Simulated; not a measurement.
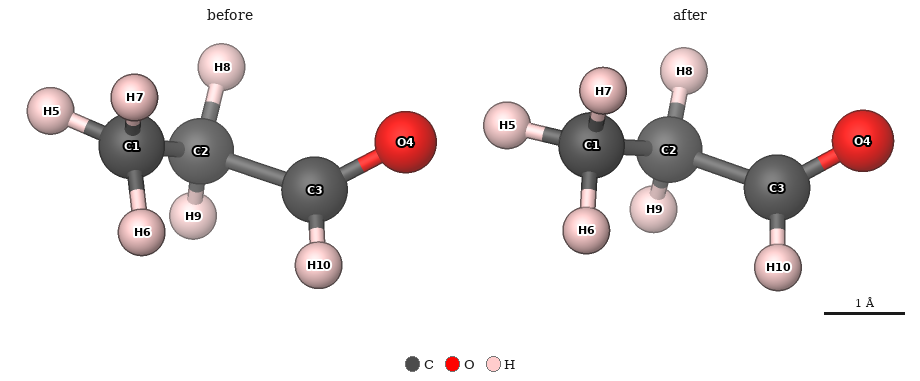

The structure of C3H6O before (left) and after (right) a relaxation, at one scale.

A ball-and-stick model, seen from a free direction.

These are results of an electronic-structure code, RKS HSE06-d4/cc-pVTZ, not measurements.

Input
```yaml
crystal:
  periodic: [false, false, false]
  atoms:
    - {symbol: C, position_ang: [-0.639430, 0.352151, 0.671738]}
    - {symbol: C, position_ang: [-0.033675, -0.639654, 0.131912]}
    - {symbol: C, position_ang: [0.896357, -0.099005, -1.083503]}
    - {symbol: O, position_ang: [0.848182, -0.300862, -2.356411]}
    - {symbol: H, position_ang: [-1.434260, 0.188695, 1.445644]}
    - {symbol: H, position_ang: [0.257890, 1.197452, 0.854751]}
    - {symbol: H, position_ang: [-1.340654, 1.147330, 0.187548]}
    - {symbol: H, position_ang: [-0.764279, -1.402533, -0.408820]}
    - {symbol: H, position_ang: [0.773366, -1.145862, 0.701602]}
    - {symbol: H, position_ang: [1.657865, 0.633864, -0.869205]}
basis:
  gaussian: {orbitals: cc-pVTZ}
hamiltonian: {xc: {name: HSE06}, dispersion: d4}
accuracy: high
relax: {f_tol: 0.0001, max_steps: 2}
output: {forces: true}
```

Run as
```bash
dft run in.yaml --threads 4 --pin off --events-out ev --progress --plain --max-ram 10444MiB
```

### What changed between the two?

The relaxation stopped without meeting its thresholds, so the last structure isn't shown to be converged. The input was poor on purpose: steps. After 1 geometry step the energy has fallen by 2.436 eV. Largest force component: 13 eV/Å at the start, 5 eV/Å at the end. The atom that moves furthest after the best rigid fit is H6 (0.20 Å). Largest moves by element: H 0.20 Å, C 0.11 Å, O 0.06 Å. Near-neighbour distances that change, for instance: C1–C2 1.281 → 1.409 Å, C1–H6 1.246 → 1.170 Å, C3–O4 1.290 → 1.225 Å, C2–C3 1.623 → 1.562 Å. Among the angles between lasting bonds that change: H5–C1–H6 120.5° → 105.1°, H5–C1–H7 87.7° → 101.2°, H6–C1–H7 91.8° → 103.4°.

Time and hardware: the run behind this (10 atoms in its input) lasted 22 s of wall time on 4 threads of Arm Neoverse V2. The host was shared, and the program was a development build.
